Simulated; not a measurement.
## 3-layer 2H-WTe2 (2H stacking) in a perpendicular field

What dipole does a perpendicular field induce in the 3-layer 2H-WTe2 (2H stacking), and does the gap follow? A positive field points along +c.

Calculated with an electronic-structure code; plane-wave DFT, PBE-D3(BJ), built-in PAW.

## Step 1: The structure

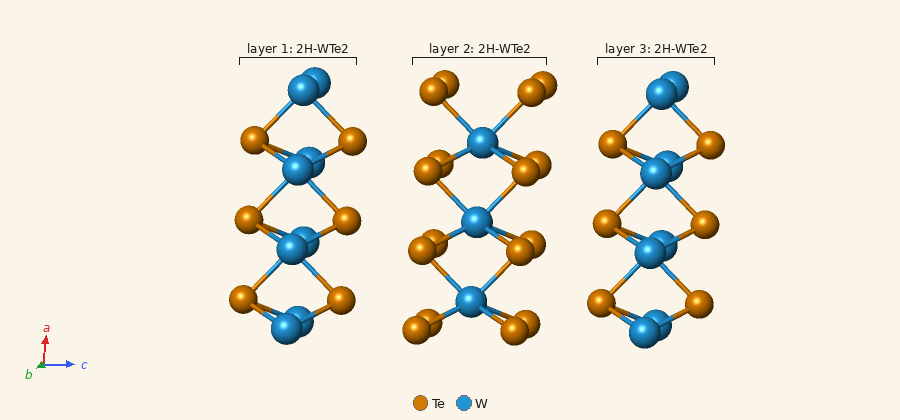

Start, viewed from the side, with the c axis across the page; tellurium orange, tungsten blue. 3×1×1 cells are drawn. Bonds to atoms that aren't drawn are left out. Some periodic images of atoms are drawn too.

The cell holds 9 atoms: 6 Te and 3 W. Its edges and angles: a = 3.550 Å, b = 3.550 Å, c = 68.151 Å, α = 90.0°, β = 90.0°, γ = 120.0°. Regions: layer 1: 2H-WTe2, 3 atoms (2 Te and 1 W); layer 2: 2H-WTe2, 3 atoms (2 Te and 1 W); layer 3: 2H-WTe2, 3 atoms (2 Te and 1 W). Vacuum lies along c.

## Step 2: Relaxing the slab

The starting cell is a guess, so the in-plane lattice and the atoms are relaxed first, with the slab cut off from its images along the normal.

Input file input.yaml:

```yaml
crystal:
  lattice:
    - [3.55, 0.0, 0.0]
    - [-1.775, 3.0743901834, 0.0]
    - [0.0, 0.0, 68.1508955337]
  atoms:
    - { symbol: Te, position: [0.3333333333, 0.6666666667, 0.363898373] }
    - { symbol: W, position: [0.0, 0.0, 0.3931249283] }
    - { symbol: Te, position: [0.3333333333, 0.6666666667, 0.4223514837] }
    - { symbol: Te, position: [0.0, 0.0, 0.4707734446] }
    - { symbol: W, position: [0.3333333333, 0.6666666667, 0.5] }
    - { symbol: Te, position: [0.0, 0.0, 0.5292265554] }
    - { symbol: Te, position: [0.3333333333, 0.6666666667, 0.5776485163] }
    - { symbol: W, position: [0.0, 0.0, 0.6068750717] }
    - { symbol: Te, position: [0.3333333333, 0.6666666667, 0.636101627] }
  periodic: [true, true, false]
kpoints:
  mp_grid: { grid: [12, 12, 1] }
hamiltonian:
  xc: pbe
  dispersion: d3bj
scf:
  occupations: { method: fermi_dirac, width: 0.05 }
  convergence: { dr2_threshold: 1.0e-09 }
relax:
  f_tol: 0.004
  max_steps: 90
  cell: {}
output:
  write_potential: true
  write_density: true
  volumetric_format: npy
```

On the command line:

```sh
$ dft run input.yaml --threads 4 --pin off --max-ram 8192MiB --backend cpu --events-out ev --progress --plain --runs-dir out
```

Numbers of over 12 decimals in the logs are rounded to 6 here.

Output:

```text
Warning: relax.cell: scf.convergence.dr2_threshold = 1e-9 eV is looser than the 1.10408634753e-10 eV advised for a relaxation that steers and ends on the stress (1e-10 eV for each atom of the cell: 9, times the square of relax.cell.stress_2d_tol = 0.05 N/m over 28.6 Å (the atoms' height at the walk's start and 5 Å past either face), 1.751e-2 GPa, over a crystal's default 0.05). What an SCF threshold leaves in a stress goes as its square root, and in the free energy as the threshold itself, and one threshold admits the most on a small cell: [figures from the program's tests cut] Set scf.convergence.dr2_threshold to 1.10408634753e-10 eV or tighter. [rest of the remark cut]
Engine: dft, x86_64-unknown-linux-gnu
Pseudopotentials: kind: paw
Pseudopotential: Te, paw, valence charge 16, recommended cutoff 420 eV (normal), Te.paw
Pseudopotential: W, paw, valence charge 14, recommended cutoff 420 eV (normal), W.paw
Functional definition: PBE
  parameter kappa = 0.804
  parameter beta = 0.066725
  exchange = pbe_x(kappa = kappa, mu = beta*pi^2/3)
  correlation = pbe_c(beta = beta)
Crystal: 9 atoms, lattice volume = 743.805 Å³
Basis set: ecut = 420 eV, 14393 PW (Γ), exchange–correlation on 48×48×960 points (8 copies of the dense FFT grid, shifted against one another)
Bands: 83, of which v1, the nominal top of the filled ones, is band 69 counted from 1 (68 counted from 0)
Symmetry: 12 space group operations
Space group: P-6m2 (ITA 187), of the structure as read, at distance tolerance 9.1e-5 Å
k-points: 19 of 144 (time reversal used)
Non-local potential: Te, projectors of the file, l = 0: 2, l = 1: 2, l = 2: 2, l = 3: 2
Non-local potential: W, projectors of the file, l = 0: 3, l = 1: 2, l = 2: 2, l = 3: 1
PAW form: soft (Blöchl's): semilocal exchange-correlation on the pseudo side does not see the compensation charge
PAW one-centre angular grid: Te, 590 points (default); XC on 64 Gauss nodes
PAW one-centre angular grid: W, 590 points (default); XC on 64 Gauss nodes
Initial density: superposition of atomic densities (neutral atoms: chi_scale 0, normalization atom), corrected by the library's trained network
Initial wavefunctions: pseudopotential atomic-orbital guess
Functional: x = pbe(κ = 0.804, μ = 0.219515), c = pbe(β = 0.066725)
SCF iter   1: F=—  HF=-73037.753643 eV  |F-HF|=—  |Δ(HF+E_count)|=         —  Δρ=2.48e-3  dr2=1.20e-1  ethr=1.77e-3  ⟨swp⟩=14.4  Hψ=9417  notcnv=0  defer=10
preconditioner: auto → Resta (q_TF=auto, 2.060 Å⁻¹)  ε∞=3.1  [insulator: Δε(μ)=0.620 eV  Ē_g=6.895 eV  σ=0.050 eV  W_gap=0.99  n_scr=74 (ndim 8)  ℏωp=10.0 eV  f_vac=0.671  D(μ)=0.01/eV (n_scr^D=0)  ε∞_Penn≈3.1  vacuum switching on, ρ_ref=3.4e-3 e/Å³]
SCF iter   2: F=—  HF=-73037.770457 eV  |F-HF|=—  |Δ(HF+E_count)|=   1.68e-2  Δρ=1.74e-3  dr2=2.79e-1  ethr=8.66e-5  ⟨swp⟩=3.6  Hψ=3193  notcnv=0  defer=74
SCF iter   3: F=—  HF=-73037.757508 eV  |F-HF|=—  |Δ(HF+E_count)|=   1.29e-2  Δρ=1.12e-3  dr2=2.93e-2  ethr=8.66e-5  ⟨swp⟩=3.3  Hψ=2411  notcnv=0  defer=74
SCF iter   4: F=—  HF=-73037.760582 eV  |F-HF|=—  |Δ(HF+E_count)|=   3.07e-3  Δρ=6.29e-4  dr2=1.27e-2  ethr=2.12e-5  ⟨swp⟩=2.7  Hψ=2281  notcnv=0  defer=74
SCF iter   5: F=—  HF=-73037.759808 eV  |F-HF|=—  |Δ(HF+E_count)|=   7.74e-4  Δρ=1.63e-4  dr2=2.92e-4  ethr=9.19e-6  ⟨swp⟩=3.0  Hψ=2139  notcnv=0  defer=70
SCF iter   6: F=—  HF=-73037.759883 eV  |F-HF|=—  |Δ(HF+E_count)|=   7.49e-5  Δρ=6.82e-5  dr2=1.08e-4  ethr=2.12e-7  ⟨swp⟩=4.1  Hψ=3662  notcnv=0  defer=70
SCF iter   7: F=—  HF=-73037.759877 eV  |F-HF|=—  |Δ(HF+E_count)|=   5.38e-6  Δρ=4.36e-5  dr2=4.92e-5  ethr=7.80e-8  ⟨swp⟩=2.6  Hψ=2133  notcnv=0  defer=70
SCF iter   8: F=—  HF=-73037.759882 eV  |F-HF|=—  |Δ(HF+E_count)|=   4.72e-6  Δρ=2.03e-5  dr2=4.04e-6  ethr=3.56e-8  ⟨swp⟩=2.9  Hψ=2181  notcnv=0  defer=70
SCF iter   9: F=—  HF=-73037.760005 eV  |F-HF|=—  |Δ(HF+E_count)|=   1.23e-4  Δρ=6.55e-6  dr2=7.52e-7  ethr=2.93e-9  ⟨swp⟩=3.1  Hψ=2424  notcnv=0  defer=70
SCF iter  10: F=—  HF=-73037.760005 eV  |F-HF|=—  |Δ(HF+E_count)|=   2.18e-7  Δρ=1.72e-6  dr2=8.17e-8  ethr=5.45e-10  ⟨swp⟩=3.1  Hψ=2498  notcnv=0  defer=70
SCF iter  11: F=—  HF=-73037.760005 eV  |F-HF|=—  |Δ(HF+E_count)|=   1.99e-8  Δρ=4.41e-7  dr2=7.29e-9  ethr=5.92e-11  ⟨swp⟩=3.1  Hψ=2367  notcnv=0  defer=70
SCF iter  12: F=-73037.760005 eV  HF=-73037.760005 eV  |F-HF|=1.46e-10  |Δ(HF+E_count)|=   3.38e-9  Δρ=1.45e-7  dr2=7.79e-10  ethr=1.00e-12  ⟨swp⟩=10.8  Hψ=12622  notcnv=0
SCF 1 converged in 12 iterations: F = -73037.760005 eV  dr2 = 7.79e-10
  greatest PAW one-centre occupation: 1.000 electrons in one spin orbital (limit 2), on the W atom at site 1 (counted from 0), in its partial waves of l = 0
relax step   1: F+E_penalty+E_count = -73037.76000544 eV  Δ(F+E_penalty+E_count) = +0.000e0 eV  max|allowed force component| = 2.107e0 eV/Å  Δτ_max = 0.0000 Å  P = -16.850 N/m  Ω = 743.805 Å³  fix = [c, alpha, beta]  reactions: c -0.000 N/m  (12 SCF iters, accepted)
Crystal: 9 atoms, lattice volume = 727.182 Å³
Basis set: ecut = 420 eV, 14165 PW (Γ), exchange–correlation on 48×48×960 points (8 copies of the dense FFT grid, shifted against one another)
Initial density: handed on by an earlier stage of this run
Initial wavefunctions: those handed on with the density
iter 1 solved again at ethr=8.16e-4 eV; its pass at ethr=3.10e-3 eV (dr2=1.13e0 eV) is discarded
SCF iter   1: F=—  HF=-73039.135600 eV  |F-HF|=—  |Δ(HF+E_count)|=         —  Δρ=8.42e-3  dr2=1.13e0  ethr=8.16e-4  ⟨swp⟩=2.6  Hψ=10805  notcnv=0
preconditioner: auto → Resta (q_TF=auto, 2.068 Å⁻¹)  ε∞=2.8  [insulator: Δε(μ)=0.999 eV  Ē_g=7.476 eV  σ=0.050 eV  W_gap=1.00  n_scr=50 (ndim 8)  ℏωp=10.1 eV  f_vac=0.676  D(μ)=0.00/eV (n_scr^D=0)  ε∞_Penn≈2.8  vacuum switching on, ρ_ref=4.1e-3 e/Å³]
SCF iter   2: F=—  HF=-73039.083327 eV  |F-HF|=—  |Δ(HF+E_count)|=   5.23e-2  Δρ=5.74e-3  dr2=8.67e-1  ethr=8.16e-4  ⟨swp⟩=4.3  Hψ=2976  notcnv=0  defer=2
SCF iter   3: F=—  HF=-73038.975072 eV  |F-HF|=—  |Δ(HF+E_count)|=   1.08e-1  Δρ=2.49e-3  dr2=3.65e-2  ethr=6.28e-4  ⟨swp⟩=3.7  Hψ=2766  notcnv=0  defer=75
SCF iter   4: F=—  HF=-73038.967588 eV  |F-HF|=—  |Δ(HF+E_count)|=   7.48e-3  Δρ=3.94e-4  dr2=1.25e-3  ethr=2.64e-5  ⟨swp⟩=3.4  Hψ=2625  notcnv=0  defer=81
SCF iter   5: F=—  HF=-73038.967573 eV  |F-HF|=—  |Δ(HF+E_count)|=   1.51e-5  Δρ=1.31e-4  dr2=7.81e-4  ethr=9.06e-7  ⟨swp⟩=3.8  Hψ=3417  notcnv=0  defer=81
SCF iter   6: F=—  HF=-73038.967532 eV  |F-HF|=—  |Δ(HF+E_count)|=   4.10e-5  Δρ=7.03e-5  dr2=1.47e-4  ethr=5.66e-7  ⟨swp⟩=2.8  Hψ=2111  notcnv=0  defer=81
[...]
relax step   5: F+E_penalty+E_count = -73039.07710831 eV  Δ(F+E_penalty+E_count) = -1.909e-3 eV  max|allowed force component| = 3.624e-2 eV/Å  Δτ_max = 0.1046 Å  P = +0.135 N/m  Ω = 723.591 Å³  energy of the carried Pulay correction = +1.252e-3 eV  fix = [c, alpha, beta]  reactions: c +0.000 N/m  (12 SCF iters, accepted)
[...]
relax step   6: F+E_penalty+E_count = -73039.07811098 eV  Δ(F+E_penalty+E_count) = -1.003e-3 eV  max|allowed force component| = 3.360e-3 eV/Å  Δτ_max = 0.0277 Å  P = +0.026 N/m  Ω = 724.330 Å³  energy of the carried Pulay correction = +1.206e-3 eV  fix = [c, alpha, beta]  reactions: c +0.000 N/m  (10 SCF iters, accepted)
[...]
relax step   7: F+E_penalty+E_count = -73039.07816187 eV  Δ(F+E_penalty+E_count) = -5.089e-5 eV  max|allowed force component| = 1.796e-3 eV/Å  Δτ_max = 0.0088 Å  P = +0.005 N/m  Ω = 724.257 Å³  energy of the carried Pulay correction = +1.210e-3 eV  fix = [c, alpha, beta]  reactions: c +0.000 N/m  (10 SCF iters, accepted)
Initial wavefunctions: pseudopotential atomic-orbital guess (no wavefunctions were taken with the density)
iter 1 solved again at ethr=5.87e-7 eV; its pass at ethr=3.10e-3 eV (dr2=8.10e-4 eV) is discarded
SCF iter   1: F=—  HF=-73039.076727 eV  |F-HF|=—  |Δ(HF+E_count)|=         —  Δρ=2.25e-5  dr2=5.13e-7  ethr=5.87e-7  ⟨swp⟩=6.2  Hψ=16707  notcnv=0
eigensolver tolerance schedule: the retry pair's looser diagonalisation over-reported the residual by 1575.66 of it (diagonalisation noise at 0.42 of the residual, at the tolerance the schedule requests for it); recorded, not acted on — ethr = c·dr2/N_el stays at c = 1.0e-1
SCF iter   2: F=—  HF=-73039.076850 eV  |F-HF|=—  |Δ(HF+E_count)|=   1.23e-4  Δρ=1.14e-5  dr2=1.44e-7  ethr=3.72e-10  ⟨swp⟩=5.6  Hψ=5231  notcnv=0
SCF iter   3: F=—  HF=-73039.076850 eV  |F-HF|=—  |Δ(HF+E_count)|=   1.69e-7  Δρ=2.96e-6  dr2=1.76e-7  ethr=1.04e-10  ⟨swp⟩=3.0  Hψ=3260  notcnv=0
SCF iter   4: F=—  HF=-73039.076850 eV  |F-HF|=—  |Δ(HF+E_count)|=   1.47e-8  Δρ=1.41e-6  dr2=1.18e-8  ethr=1.04e-10  ⟨swp⟩=2.9  Hψ=2428  notcnv=0
SCF iter   5: F=—  HF=-73039.076850 eV  |F-HF|=—  |Δ(HF+E_count)|=   1.78e-9  Δρ=4.36e-7  dr2=8.57e-9  ethr=8.58e-12  ⟨swp⟩=3.8  Hψ=2823  notcnv=0
SCF iter   6: F=-73039.076850 eV  HF=-73039.076850 eV  |F-HF|=4.66e-10  |Δ(HF+E_count)|=  1.60e-10  Δρ=1.79e-7  dr2=1.76e-10  ethr=1.00e-12  ⟨swp⟩=16.7  Hψ=14660  notcnv=0
SCF 8 converged in 6 iterations: F = -73039.076850 eV  dr2 = 1.76e-10
relax step   8: F+E_penalty+E_count = -73039.07685000 eV  Δ(F+E_penalty+E_count) = +1.312e-3 eV  max|allowed force component| = 1.727e-3 eV/Å  Δτ_max = 0.0000 Å  P = +0.010 N/m  Ω = 724.257 Å³  fix = [c, alpha, beta]  reactions: c +0.000 N/m  stress off target by 9.90e-3 N/m on what of the cell is left free  SCF on the basis re-selected at this cell (its energy is not comparable with the rows above)  (6 SCF iters)
basis re-selected at this cell: Δ(F+E_penalty+E_count) = +1.312e-3 eV, ΔP = +0.005 N/m vs the last step (what re-selecting the basis moved, of the pressure what is left beyond the Pulay correction that the steps carried, after the strain that the cell walked since its last selection, with what the two solves' SCF thresholds leave and, on support functions, any second-order correction that the steps lacked; it is no m [...]
WARN: The output density's exchange-correlation potential varies sharply where the density is thin. Do not read a vacuum level from v_tot or v_xc, or from such a field of the output density. On a cell that repeats whose density bears no net charge and no dipole along the vacuum's axis use v_es (v_loc + v_h of the components); under efield.dipole_correction with no amplitude use v_es + v_field, which holds any externa [...]
dispersion: the relaxed geometry stands within reach of a switch of an atom's C6, across which e_disp changes (each atom's share, over what another start of this relaxation can change, counted as every distance, over a cell that relax.cell.fix or crystal.periodic holds in part: site 1 (W), some 0.14 eV, crossed with farther neighbours; site 4 (W), some 0.16 eV, crossed with farther neighbours; site 7 (W), some 0.14 eV, crossed with farther neighbours; some 0.44 eV in sum): a start on the other side of the switch can end at another minimum, lower or higher, and the walk did not compare the two: [rest of the remark cut]
SCF converged after 6 iterations
Free energy (F): -73039.076850 eV
Harris-Foulkes:  -73039.076850 eV  (|F-HF|=4.66e-10)
Internal energy: -73039.076839 eV  (E = F + TS)
E sigma→0 (E₀):  -73039.076844 eV
Entropy (-TS):   -0.000011 eV (-0.001 meV/atom)
Fermi energy:    -4.111077 eV
--- Per-component energies (eV) ---
  E_band       = -4218.165304
  E_kinetic    = 2441.854206
  E_local      = -1681510.550808  (includes V_loc(G=0)·N_el)
  E_nonlocal   = -1854.843050
  E_hartree    = 840355.334105
  E_xc         = -1548.825607
  E_vxc        = -1344.683179  (∫ρ·V_xc dr)
  E_paw        = -53665.456873  (= ΣΔE_a)
  E_vpaw       = -2660.611186  (= ΣTr[D̂ρ^β])
  E_aug_tail   = -0.001193  (compensation charges beyond the density's cutoff)
  E_ewald      = 822747.847376
  E_disp       = -4.434996  (pairwise vdW)
  E_smearing   = -0.000011  (= −TS)
  E_closure    = 0.000000  (closes the sum)
  Σ components = -73039.076850   (vs F -73039.076850, Δ=0.00e0)
--- Forces (eV/Å), atoms counted from 1 ---
  atom   1  Te     0.00000000    -0.00000000     0.00078561
  atom   2  W      0.00000000     0.00000000     0.00000042
  atom   3  Te    -0.00000000     0.00000000    -0.00087053
  atom   4  Te     0.00000000     0.00000000     0.00172724
  atom   5  W      0.00000000    -0.00000000     0.00000000
  atom   6  Te     0.00000000     0.00000000    -0.00172724
  atom   7  Te    -0.00000000     0.00000000     0.00087053
  atom   8  W      0.00000000     0.00000000    -0.00000042
  atom   9  Te     0.00000000    -0.00000000    -0.00078561
  max |Σ_I F_I| component: 6.39e-17 eV/Å
--- 2D stress c σ (N/m, compression-positive) ---
        0.009900       0.000000      -0.000000
       -0.000000       0.009900      -0.000000
       -0.000000      -0.000000       0.000000
  P = ½ c Tr σ = 0.0099 N/m
--- Band table (eV; the first three rows and the last of 19) ---
  k-point 0: bands = [... 65 lower, -5.4623, -5.4623, -4.6942, -4.5547, -1.5611, -1.5611, -1.5107, -1.5107, ... 10 higher]
  k-point 1: bands = [... 65 lower, -5.4460, -5.4180, -4.6920, -4.6522, -1.8788, -1.8540, -1.8005, -1.7761, ... 10 higher]
  k-point 2: bands = [... 65 lower, -5.5283, -5.4611, -5.0345, -5.0043, -2.6643, -2.5524, -2.3973, -2.2514, ... 10 higher]
  k-point 18: bands = [... 65 lower, -6.5445, -4.8200, -4.6858, -4.5469, -3.4360, -3.4251, -3.4249, -3.1707, ... 10 higher]
  the weakly bound empty levels are not read free of the cell's end (no_gap_told)
--- Relaxed structure (7 steps of the walk, 7 accepted, 1 SCFs on fresh bases) ---
  F+E_penalty+E_count = -73039.07685000 eV   max|allowed force component| = 1.727e-3 eV/Å   (the final SCF, on the basis selected at the relaxed cell)
  cell:  # Å, volume = 724.2575 Å³
    - [3.503042, 0, 0]
    - [-1.751521, 3.033724, 0]
    - [0, 0, 68.1508955337]
  atoms:
    - { symbol: Te, position: [0.333333, 0.666667, 0.372431] }
    - { symbol: W, position: [-2.161387603210164e-18, -2.1701890401338488e-17, 0.399210] }
    - { symbol: Te, position: [0.333333, 0.666667, 0.426010] }
    - { symbol: Te, position: [-8.720501411531497e-19, -2.1701890401338503e-17, 0.473228] }
    - { symbol: W, position: [0.333333, 0.666667, 0.500000] }
    - { symbol: Te, position: [8.720501411531296e-19, -2.1701890401338503e-17, 0.526772] }
    - { symbol: Te, position: [0.333333, 0.666667, 0.573990] }
    - { symbol: W, position: [2.161387603210181e-18, -2.1701890401338488e-17, 0.600790] }
    - { symbol: Te, position: [0.333333, 0.666667, 0.627569] }
```

The job ended after 3.4 min (4 threads of Intel Xeon Platinum 8375C at 2.90GHz (Ice Lake), shared host; peak memory 2.1 GiB; 13 min of CPU time).

Relaxation path:

```
step  energy less that of the first step (eV)  largest force component (eV/Å)  volume (Å³)
   1                                   0.0000                          2.1070       743.80
   2                                  -1.2076                          0.3977       727.18
   3                                  -1.2808                          0.1232       718.29
   4                                  -1.3152                          0.0269       723.46
   5                                  -1.3171                          0.0362       723.59
   6                                  -1.3181                          0.0034       724.33
   7                                  -1.3182                          0.0018       724.26
  8*                                  -1.3168                          0.0017       724.26
```

Relaxation steps marked * repeat the geometry before them on a plane-wave basis chosen anew for their cell, so energy and pressure can jump there.

The run keeps the 12 symmetry operations that it works with, so distortions that break them were not tested.

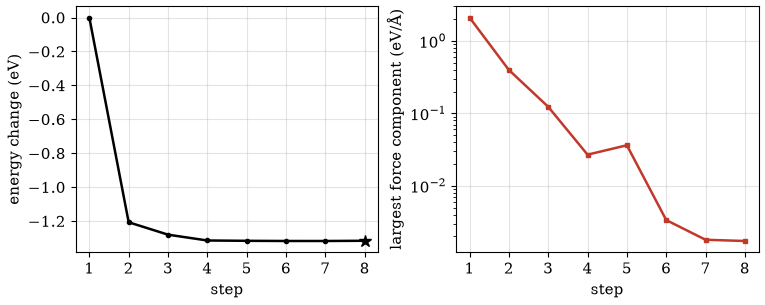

Energy and largest force along the relaxation. Stars mark steps on a basis chosen anew.

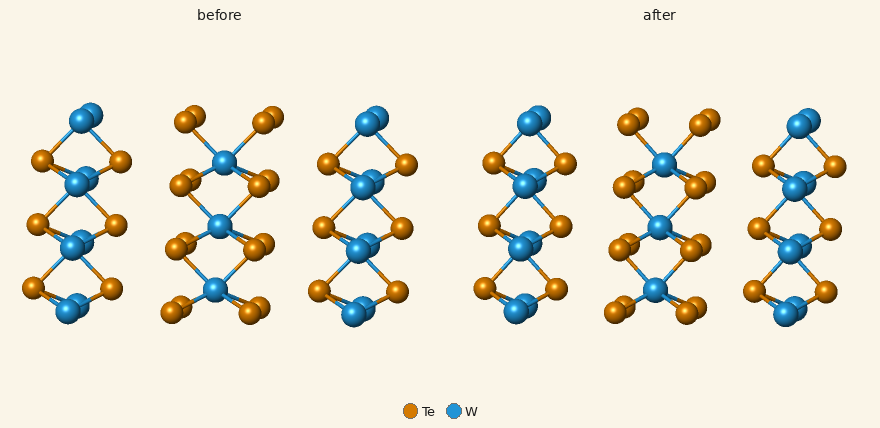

Before and after, at one scale. Bonds to atoms that aren't drawn are left out.

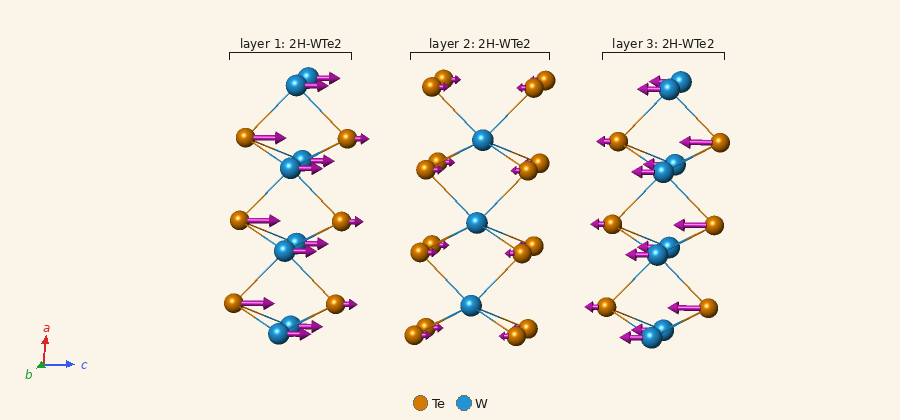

Displacements in the relaxation, exaggerated, measured against the changing cell; the longest in the cell stands for 0.58 Å. Bonds to atoms that aren't drawn are left out. 3×1×1 cells are drawn. Some periodic images of atoms are drawn too.

```
cell as run  before  after  change
      a (Å)   3.550  3.503  -1.3 %
      b (Å)   3.550  3.503  -1.3 %
```

The atoms that moved most (Å, along periodic axes as changes of fractional coordinates times the final cell, across vacuum about the mean position):

```
atom     dx     dy      dz  length
 Te9  0.000  0.000  -0.582   0.582
 Te1  0.000  0.000   0.582   0.582
  W8  0.000  0.000  -0.415   0.415
  W2  0.000  0.000   0.415   0.415
 Te7  0.000  0.000  -0.249   0.249
 Te3  0.000  0.000   0.249   0.249
 Te6  0.000  0.000  -0.167   0.167
 Te4  0.000  0.000   0.167   0.167
```

The relaxed structure:

```cif
data_structure
_symmetry_space_group_name_H-M 'P 1'
_symmetry_Int_Tables_number 1
_cell_length_a 3.5030
_cell_length_b 3.5030
_cell_length_c 68.1509
_cell_angle_alpha 90.000
_cell_angle_beta 90.000
_cell_angle_gamma 120.000
_cell_volume 724.26
loop_
_atom_site_label
_atom_site_type_symbol
_atom_site_fract_x
_atom_site_fract_y
_atom_site_fract_z
_atom_site_occupancy
Te1 Te 0.33333 0.66667 0.37243 1
W2 W 0.00000 0.00000 0.39921 1
Te3 Te 0.33333 0.66667 0.42601 1
Te4 Te 0.00000 0.00000 0.47323 1
W5 W 0.33333 0.66667 0.50000 1
Te6 Te 0.00000 0.00000 0.52677 1
Te7 Te 0.33333 0.66667 0.57399 1
W8 W 0.00000 0.00000 0.60079 1
Te9 Te 0.33333 0.66667 0.62757 1
```

The lattice constant a goes from 3.550 to 3.503 Å.

(Part 1 of 2 ends here.)

[Logs are printed without paths, hosts, clocks, repeated set-up lines and the standing remarks that a program may print on its own settings, such as how far it seeks lower states.]

[Hosts, paths, dates, database ids (printed as entryN), source tags and the programs' standing remarks are cut or masked in the printed files.]

[Maps of the electrostatic potential energy from the program leave out the sawtooth potential of an applied field or a dipole correction, so their vacuum need not be flat; planar profiles and work functions include it.]
